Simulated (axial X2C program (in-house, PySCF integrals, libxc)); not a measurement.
## Relativistic diatomic calculation, with input and output: MgO

MgO, single determinant with M_S = 0 and |Λ| = 1 (not the lowest found). Computed at this level: PBE0, spin-free X2C-1e, Mg dyall-cv3z, O dyall-av3z (cores contracted) (axial X2C program (in-house, PySCF integrals, libxc)).

### Key numbers

| quantity | value |
| --- | --- |
| outcome | converged |
| bond length rₑ | 1.870 Å |
| ωₑ | 651.8 cm⁻¹ |
| energy at the minimum | −275.43813 hartree |
| depth below the fragments | 2.22 eV |
| largest ⟨S²⟩ along the curve | 1.01 |
| hardware | 1 thread of Arm Neoverse V1, 24 GiB of memory available, shared host |
| wall time | 3.6 s |
| peak memory | 0.48 GiB |

### Notes

⟨S²⟩ reaches 1.01 where a pure state of this multiplicity has 0.00, so the determinant is spin-contaminated. Caveats: 9 of the 10 points asked for were kept.

### Input
```
{"zs": [12, 8], "q": 0, "bas": ["dyall-cv3z", "dyall-av3z"], "levels": ["PBE0", "HF", "B3LYP"], "cc": true, "r0": 1.89, "thr": -2.0, "nmax": 90, "npts": 10, "nst": 2, "ntry": 6}
```

The line is the task of a batch: nuclear charges, charge, bases, the levels to run, a first guess of the distance and further settings. This report covers PBE0 without spin-orbit coupling. The log is that of the reference distance 1.881 Å.

Launched within a batch (the task file carries these settings):
```bash
python <driver script> task.json out
```

### Output
```
spin-free X2C-1e  PBE0
basis functions 138  fitting functions 591  grid points 4356
iter        total energy     max residual
   1       -275.295061157     2.67e-01
   2       -275.437900613     4.22e-03
   3       -275.438079834     1.30e-03
   4       -275.438096802     6.11e-04
   5       -275.438098451     2.00e-04
   6       -275.438098603     1.31e-05
   7       -275.438098606     4.68e-06
converged
one-electron -437.81143575  Coulomb 160.26694163  exact exchange -6.07197673  xc functional -18.82907712  nuclear repulsion 27.00744936
```

### The points of the curve

```csv
R (Å),E (hartree),"dipole (D; origin at the first atom, positive when the second is positive)",highest filled (eV),lowest empty (eV)
1.637,−275.415525,−2.30,−5.34,−4.18
1.712,−275.429077,−2.56,−5.42,−3.96
1.768,−275.434736,−2.76,−5.48,−3.80
1.825,−275.437520,−2.97,−5.54,−3.64
1.881,−275.438099,−3.18,−5.60,−3.50
1.947,−275.436696,−3.43,−5.66,−3.34
2.013,−275.433650,−3.68,−5.73,−3.18
2.097,−275.428102,−4.01,−5.81,−3.01
2.201,−275.419776,−4.41,−5.90,−3.14
```

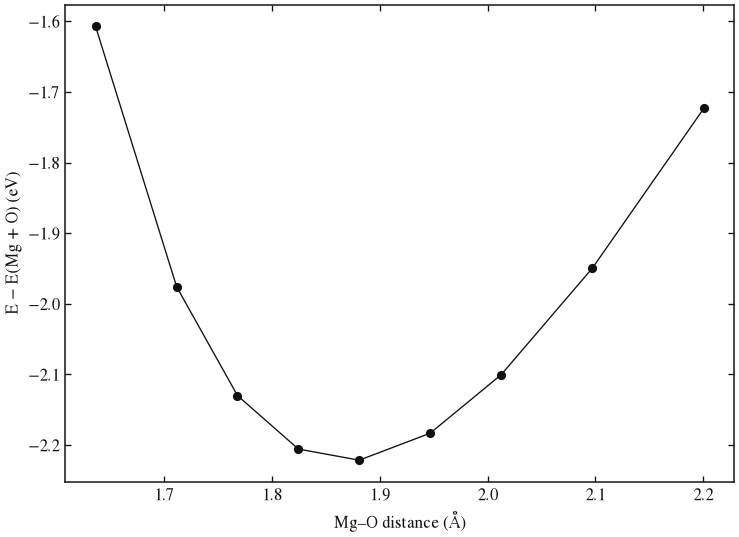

Figure 1. Energy at 9 bond lengths, for one set of occupations held fixed; the line joins the points. A polynomial of degree 6 through 9 points gives rₑ = 1.870 Å, ωₑ = 651.8 cm⁻¹, ωₑxₑ = 4.1 cm⁻¹ and Bₑ = 0.5024 cm⁻¹. The minimum lies 2.22 eV below Mg + O, each computed as one determinant at the same level.

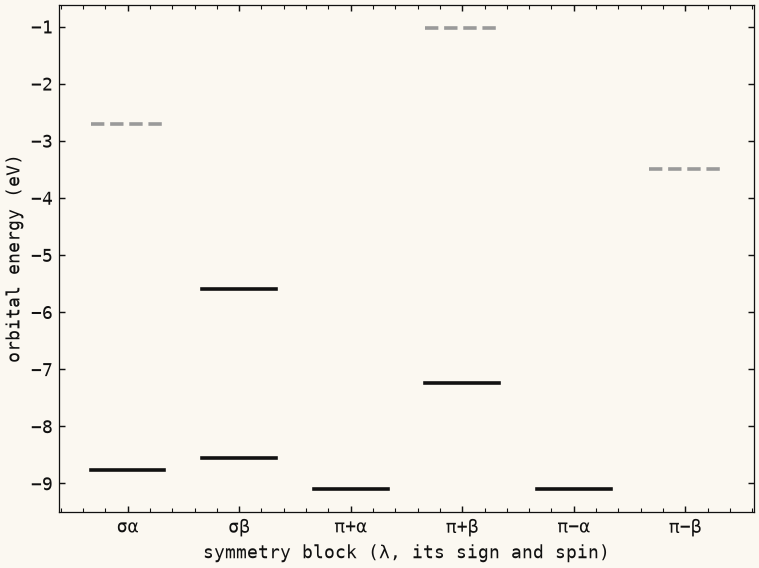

Figure 2. Orbital energies near the frontier at 1.88 Å, filled (solid) and empty (dashed); a label such as π−α means λ = −1 and α spin. The highest filled orbital (σβ; 55 % Mg s, 26 % Mg p) lies at −5.60 eV, the lowest empty one (π−β; 80 % O p, 15 % Mg p) at −3.50 eV.
